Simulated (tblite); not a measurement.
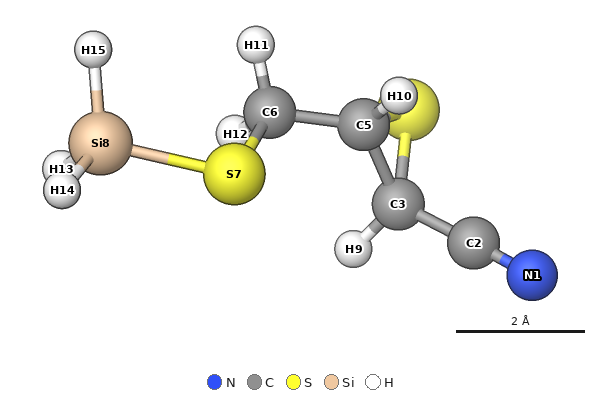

*The starting structure (ball-and-stick view, seen at a tilt; atoms are numbered from 1 in the order of the input).*

Bond lengths as drawn: C–C 1.45 to 1.51 Å, C–H 1.08 to 1.10 Å, C–N 1.15 Å, C–S 1.71 to 1.82 Å, H–Si 1.48 to 1.49 Å and S–Si 2.15 Å.

**C4H7NS2Si: geometry relaxation**

The run: geometry relaxation of C4H7NS2Si. Method and program: GFN2-xTB geometry optimisation, gas phase (tblite 0.8.0).

It belongs to a series of runs on one base structure; here: constitutional isomer.

**The input**
```
{"job": {"kind": "relax", "xc": "GFN2-xTB", "basis": "xTB"}, "charge": 0, "multiplicity": 1}
N     -3.935700    -1.441400    -1.155200
C     -3.060600    -1.238500    -0.443800
C     -1.937800    -1.013400     0.450700
S     -2.158400    -0.037000     1.868800
C     -1.293700     0.346900     0.444300
C      0.189400     0.479400     0.524000
S      0.876300     0.163700    -1.127300
Si     2.983800     0.501300    -0.835200
H     -1.301000    -1.875100     0.594000
H     -1.741600     1.139600    -0.152200
H      0.452300     1.493200     0.844700
H      0.627000    -0.233900     1.239800
H      3.445400    -0.445300     0.212800
H      3.693400     0.269600    -2.122700
H      3.156800     1.898900    -0.364800
```

The first line tells a small driver script what to run in tblite; the rest is the geometry in Å.

Command:
```bash
OMP_NUM_THREADS=1 python <driver script> task.json out
```

**Output**
```
step      E/eV     max force
  0    -632.18343    3.360
  1    -632.35265    0.864
  2    -632.38825    1.148
  3    -632.37546    2.363
  4    -632.40639    0.238
  5    -632.41030    0.207
  6    -632.41680    0.271
  7    -632.41879    0.131
  8    -632.42168    0.121
  9    -632.42377    0.193
 10    -632.42528    0.133
 11    -632.42622    0.089
 12    -632.42725    0.119
 13    -632.42847    0.172
 14    -632.42956    0.136
 15    -632.43019    0.050
 16    -632.43052    0.047
 17    -632.43075    0.054
 18    -632.43094    0.046
 19    -632.43109    0.026
 20    -632.43119    0.026
 21    -632.43128    0.030
 22    -632.43137    0.026
 23    -632.43145    0.025
 24    -632.43153    0.025
 25    -632.43162    0.031
 26    -632.43173    0.040
 27    -632.43185    0.044
 28    -632.43197    0.036
 29    -632.43209    0.028
 30    -632.43219    0.026
 31    -632.43229    0.025
 32    -632.43238    0.026
 33    -632.43246    0.026
 34    -632.43253    0.025
 35    -632.43259    0.020
 36    -632.43265    0.025
 37    -632.43270    0.020
 38    -632.43274    0.019
 39    -632.43279    0.020
 40    -632.43284    0.021
 41    -632.43290    0.022
 42    -632.43295    0.027
 43    -632.43300    0.020
 44    -632.43303    0.014
 45    -632.43305    0.015
 46    -632.43307    0.013
 47    -632.43309    0.011
 48    -632.43311    0.012
 49    -632.43313    0.011
 50    -632.43314    0.011
 51    -632.43315    0.011
 52    -632.43316    0.011
 53    -632.43318    0.016
 54    -632.43321    0.017
 55    -632.43322    0.012
 56    -632.43324    0.010
```

**Trajectory as extended XYZ (Å, eV, eV/Å), 7 of the 57 frames kept, from step=0 to step=56**
```
15
Properties=species:S:1:pos:R:3:forces:R:3 step=0 energy=-632.18343
N    -3.9357   -1.4414   -1.1552    0.3240   0.1470   0.2940
C    -3.0606   -1.2385   -0.4438    0.4170  -0.1010   0.3220
C    -1.9378   -1.0134    0.4507   -0.4560  -0.3850  -1.7990
S    -2.1584   -0.0370    1.8688   -1.3900   0.3420   3.0400
C    -1.2937    0.3469    0.4443    0.6330   0.4330  -1.3350
C     0.1894    0.4794    0.5240    0.5040  -0.0310   0.5040
S     0.8763    0.1637   -1.1273    0.2820  -0.0750  -0.5150
Si    2.9838    0.5013   -0.8352    0.6600   0.0900   0.0500
H    -1.3010   -1.8751    0.5940    0.1020  -0.1760  -0.1620
H    -1.7416    1.1396   -0.1522   -0.0880  -0.1980  -0.2460
H     0.4523    1.4932    0.8447    0.0210  -0.0800  -0.0810
H     0.6270   -0.2339    1.2398   -0.1580   0.1080  -0.1820
H     3.4454   -0.4453    0.2128   -0.2020   0.2840  -0.3050
H     3.6934    0.2696   -2.1227   -0.5270   0.0660   0.5380
H     3.1568    1.8989   -0.3648   -0.1220  -0.4240  -0.1250
15
Properties=species:S:1:pos:R:3:forces:R:3 step=9 energy=-632.42377
N    -3.9228   -1.4309   -1.1247    0.0870   0.0430   0.0810
C    -3.0319   -1.2327   -0.4337   -0.1660  -0.0330  -0.0920
C    -1.9251   -0.9937    0.4229    0.0550  -0.0520  -0.0360
S    -2.2207   -0.0371    1.9388    0.0560   0.0540  -0.0050
C    -1.2874    0.3551    0.4419   -0.0070  -0.0080  -0.0930
C     0.2051    0.4773    0.5227   -0.0480   0.0020   0.0020
S     0.9152    0.1617   -1.1509   -0.0640  -0.0190   0.0060
Si    3.0122    0.5102   -0.8130   -0.0290   0.0020   0.0280
H    -1.2936   -1.8654    0.5604    0.0760  -0.0190   0.0230
H    -1.7607    1.1056   -0.1852    0.0180   0.0280   0.0140
H     0.4795    1.4862    0.8272    0.0540   0.0220   0.0070
H     0.6213   -0.2464    1.2226    0.0160  -0.0300   0.0010
H     3.4337   -0.4365    0.2123    0.0100   0.0130   0.0350
H     3.6258    0.2655   -2.1033   -0.0620  -0.0090  -0.0070
H     3.1450    1.8889   -0.3598    0.0040   0.0070   0.0360
15
Properties=species:S:1:pos:R:3:forces:R:3 step=19 energy=-632.43109
N    -3.9309   -1.4156   -1.1065   -0.0040  -0.0090   0.0100
C    -3.0273   -1.2387   -0.4280   -0.0160   0.0190  -0.0010
C    -1.9080   -0.9971    0.4135    0.0070  -0.0080  -0.0100
S    -2.2037   -0.0319    1.9275    0.0130   0.0150  -0.0070
C    -1.2834    0.3582    0.4237   -0.0130   0.0020   0.0120
C     0.2074    0.4746    0.5141   -0.0190   0.0010   0.0170
S     0.9068    0.1524   -1.1557    0.0160  -0.0020  -0.0060
Si    2.9961    0.5112   -0.7970    0.0030  -0.0020  -0.0030
H    -1.2623   -1.8589    0.5541    0.0180  -0.0070  -0.0080
H    -1.7555    1.1103   -0.2017    0.0100   0.0000   0.0010
H     0.4980    1.4781    0.8244    0.0010   0.0070  -0.0080
H     0.6148   -0.2571    1.2122    0.0060  -0.0130  -0.0030
H     3.4320   -0.4247    0.2344   -0.0150   0.0090  -0.0010
H     3.5738    0.2594   -2.1017    0.0140   0.0030   0.0040
H     3.1377    1.8878   -0.3351   -0.0210  -0.0130   0.0030
15
Properties=species:S:1:pos:R:3:forces:R:3 step=28 energy=-632.43197
N    -3.9410   -1.4176   -1.0900   -0.0170  -0.0060   0.0040
C    -3.0310   -1.2368   -0.4213    0.0070   0.0100  -0.0090
C    -1.9035   -0.9948    0.4090    0.0030  -0.0050  -0.0120
S    -2.1958   -0.0308    1.9247    0.0150   0.0010   0.0020
C    -1.2797    0.3604    0.4192   -0.0180   0.0070   0.0220
C     0.2110    0.4728    0.5114   -0.0180  -0.0010  -0.0030
S     0.9064    0.1467   -1.1587    0.0090  -0.0100  -0.0330
Si    2.9934    0.5093   -0.7973   -0.0010   0.0040   0.0110
H    -1.2524   -1.8545    0.5385    0.0000  -0.0110   0.0110
H    -1.7494    1.1141   -0.2056    0.0020   0.0040   0.0010
H     0.5030    1.4765    0.8206    0.0100  -0.0110  -0.0030
H     0.6164   -0.2622    1.2079    0.0010   0.0120  -0.0020
H     3.4188   -0.4211    0.2428    0.0040  -0.0070  -0.0030
H     3.5854    0.2618   -2.0967    0.0020   0.0050   0.0180
H     3.1140    1.8842   -0.3264    0.0020   0.0070  -0.0050
15
Properties=species:S:1:pos:R:3:forces:R:3 step=37 energy=-632.43270
N    -3.9573   -1.4206   -1.0687   -0.0120   0.0050  -0.0120
C    -3.0361   -1.2335   -0.4174    0.0020  -0.0070   0.0150
C    -1.9008   -0.9922    0.4023   -0.0030  -0.0020   0.0000
S    -2.1830   -0.0353    1.9250    0.0050   0.0100   0.0020
C    -1.2771    0.3628    0.4153   -0.0070   0.0040   0.0150
C     0.2139    0.4701    0.5007   -0.0020  -0.0020  -0.0020
S     0.9072    0.1368   -1.1695    0.0100  -0.0060  -0.0160
Si    2.9886    0.5103   -0.7893    0.0090   0.0010  -0.0010
H    -1.2494   -1.8523    0.5283   -0.0010  -0.0080  -0.0060
H    -1.7482    1.1208   -0.2033   -0.0040  -0.0010   0.0020
H     0.5143    1.4722    0.8070   -0.0080  -0.0020  -0.0040
H     0.6183   -0.2641    1.1984    0.0020   0.0010  -0.0020
H     3.4095   -0.4233    0.2497    0.0020   0.0050   0.0080
H     3.6024    0.2686   -2.0787    0.0000   0.0010  -0.0050
H     3.0931    1.8877   -0.3216    0.0050   0.0000   0.0070
15
Properties=species:S:1:pos:R:3:forces:R:3 step=47 energy=-632.43309
N    -3.9683   -1.4167   -1.0585   -0.0090   0.0040   0.0000
C    -3.0451   -1.2322   -0.4091   -0.0040  -0.0020  -0.0010
C    -1.9041   -0.9931    0.4029    0.0050   0.0000  -0.0050
S    -2.1707   -0.0372    1.9289    0.0000   0.0010   0.0030
C    -1.2774    0.3607    0.4118    0.0050   0.0060   0.0070
C     0.2142    0.4666    0.4890    0.0100   0.0010  -0.0030
S     0.9137    0.1292   -1.1788   -0.0040   0.0030   0.0040
Si    2.9916    0.5121   -0.7847    0.0000   0.0000   0.0000
H    -1.2521   -1.8540    0.5204    0.0000  -0.0100   0.0010
H    -1.7526    1.1221   -0.1994   -0.0030  -0.0070  -0.0080
H     0.5147    1.4697    0.7915   -0.0050   0.0020   0.0000
H     0.6211   -0.2647    1.1882   -0.0030  -0.0010   0.0010
H     3.4084   -0.4173    0.2598    0.0030   0.0000   0.0010
H     3.6132    0.2740   -2.0712    0.0030   0.0000   0.0000
H     3.0890    1.8887   -0.3128    0.0010   0.0020   0.0000
15
Properties=species:S:1:pos:R:3:forces:R:3 step=56 energy=-632.43324
N    -3.9791   -1.4073   -1.0483   -0.0030   0.0000  -0.0020
C    -3.0500   -1.2304   -0.4052   -0.0070   0.0030   0.0060
C    -1.9041   -0.9967    0.4021    0.0010   0.0010  -0.0030
S    -2.1652   -0.0387    1.9284   -0.0060  -0.0050  -0.0020
C    -1.2763    0.3568    0.4084    0.0010   0.0030   0.0000
C     0.2150    0.4664    0.4852    0.0050  -0.0050  -0.0020
S     0.9171    0.1297   -1.1811    0.0020  -0.0010   0.0000
Si    2.9940    0.5138   -0.7825    0.0020   0.0020   0.0010
H    -1.2563   -1.8612    0.5169    0.0060   0.0030   0.0060
H    -1.7535    1.1154   -0.2047   -0.0020   0.0020  -0.0030
H     0.5123    1.4708    0.7870   -0.0050  -0.0040   0.0010
H     0.6219   -0.2635    1.1857    0.0060  -0.0010   0.0030
H     3.4116   -0.4136    0.2636   -0.0010  -0.0020   0.0000
H     3.6198    0.2760   -2.0669    0.0000   0.0000  -0.0010
H     3.0883    1.8906   -0.3105    0.0010   0.0040  -0.0010
```

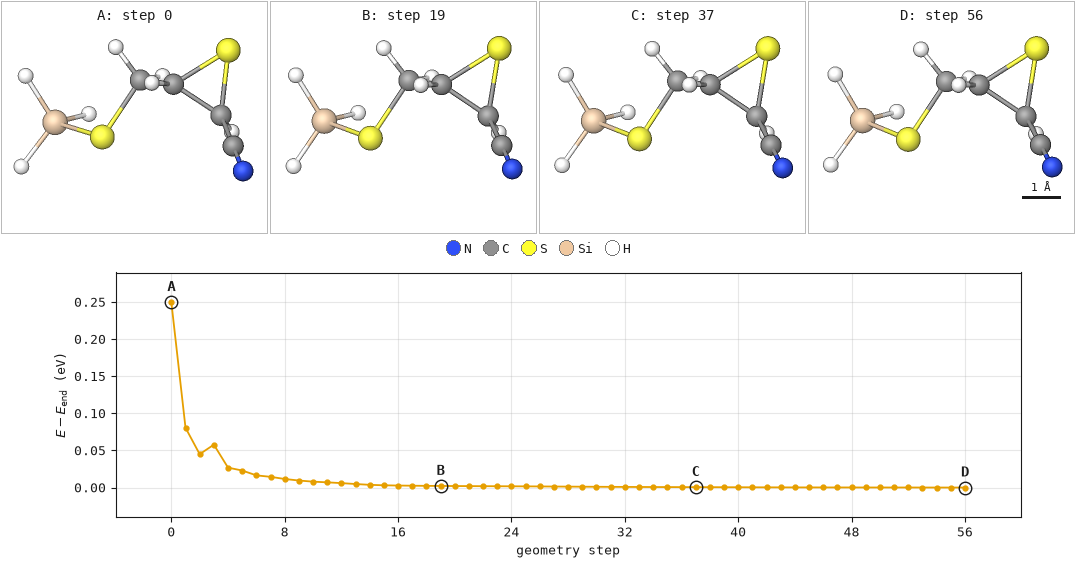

*Frames of the relaxation (ball-and-stick view, seen at a tilt) above the curves, on which the letters mark them (steps are counted from 0).*

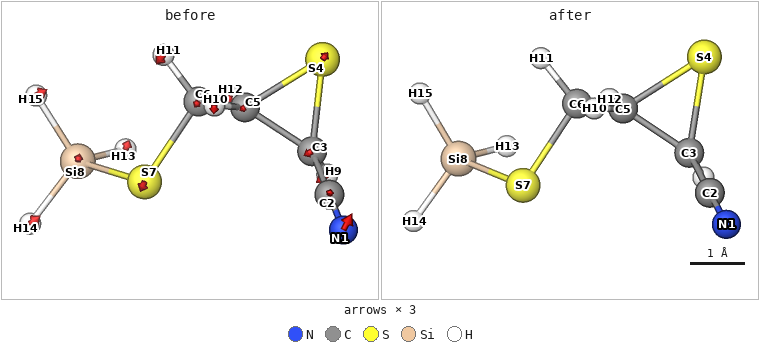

*Before (left) and after (right) the relaxation, at one scale (ball-and-stick view, seen at a tilt). The red arrows give the displacements, magnified 3 times.*

N1 moves most after the best rigid fit: 0.12 Å. Largest moves by element: N 0.12 Å, H 0.09 Å, S 0.08 Å, C 0.06 Å, Si 0.06 Å. Among the contacts that change: S4–C5 1.710 → 1.805 Å, C3–S4 1.736 → 1.821 Å, Si8–H14 1.488 → 1.448 Å, C2–C3 1.453 → 1.421 Å. Among the angles that change: S7–Si8–H14 109.0° → 102.9°, C3–S4–C5 51.8° → 48.6°, C6–S7–Si8 102.7° → 99.7°. After 56 geometry steps the energy has fallen by 0.250 eV. The largest force component goes from 3 to 0.007 eV/Å. (Atoms are counted from 1 in the order of the input.)

**Results in brief**

```json
{"quantity": "outcome", "value": "converged"}
{"quantity": "total energy", "value": "−632.4332 eV"}
{"quantity": "hardware", "value": "1 CPU thread, shared host"}
{"quantity": "wall time", "value": "1.9 s"}
{"quantity": "peak memory", "value": "0.18 GiB"}
```

Hardware: one thread of Intel Xeon at 2.5 GHz. The machine was shared with other jobs.
